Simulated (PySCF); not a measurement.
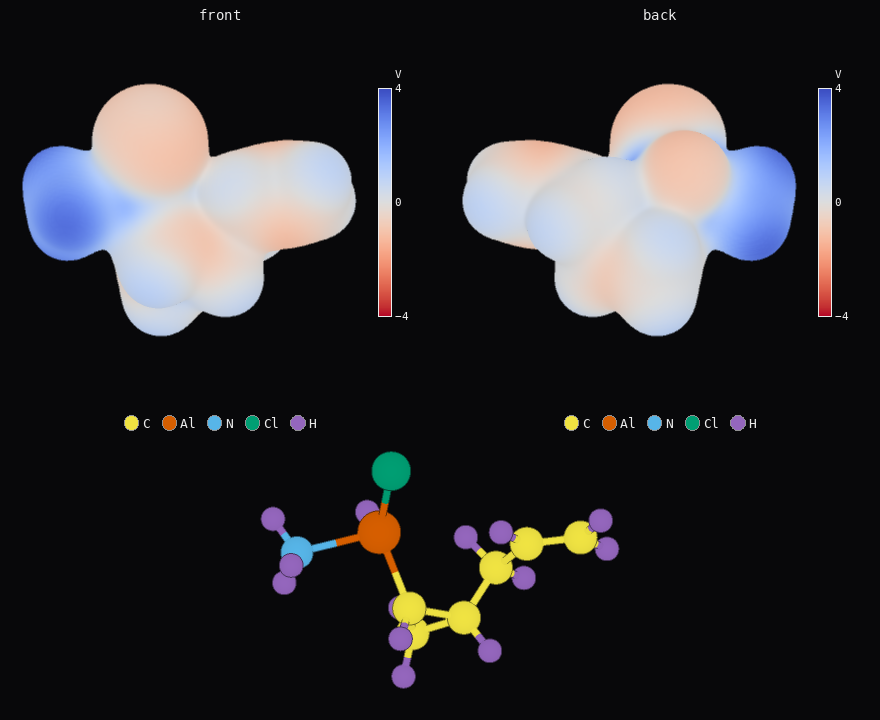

*C$_{6}$H$_{13}$AlClN. The molecular electrostatic potential painted on the density surface at 0.004 e/bohr³, seen from the front and from behind; red is negative and blue positive. The bare structure is drawn below in the same view.*

Geometry: GFN2-xTB.

Level of theory: PBE0/pcSseg-1, SCF density, gas phase, non-relativistic (PySCF).

Input

```
{"job": {"kind": "nmr", "xc": "PBE0", "basis": "pcSseg-1"}, "charge": 0, "multiplicity": 1}
C     -3.439055    -0.049132     1.252228
C     -2.164052     0.063399     0.932337
C     -1.370743    -0.949930     0.176498
C     -0.818373    -0.333561    -1.089882
C      0.442053    -0.864978    -1.675845
C      0.443472     0.486380    -0.980892
Al     1.425564     0.345351     0.749721
N      3.281050     1.031740     0.043897
Cl     1.179349     1.579465     2.363989
H     -4.014014    -0.925304     0.996999
H     -3.965134     0.723672     1.786772
H     -1.606130     0.956396     1.195008
H     -1.980331    -1.829529    -0.046234
H     -0.511237    -1.260031     0.792172
H     -1.588344    -0.001545    -1.780262
H      0.535735    -0.910240    -2.752402
H      0.917440    -1.692392    -1.162805
H      0.468608     1.323785    -1.682478
H      1.943436    -1.082598     1.093809
H      3.269531     2.017091    -0.210052
H      3.558166     0.493310    -0.771455
H      3.982597     0.898036     0.768027
```

Launched as:

```sh
OMP_NUM_THREADS=1 python probes_run.py task.json out
```

Describe the electrostatic potential map.

The most negative region (about −1.1 V, or −25 kcal/mol for a unit charge) lies over C1, C2 and Cl9, the most positive (about +3.3 V, or +76 kcal/mol for a unit charge) over H20, H21 and H22.

The PBE0/pcSseg-1 NMR shielding run behind this (22 atoms in its input) took 74 s of wall time on one thread of Arm Neoverse V1, with a peak memory of 1 GiB. The host was shared with other jobs.
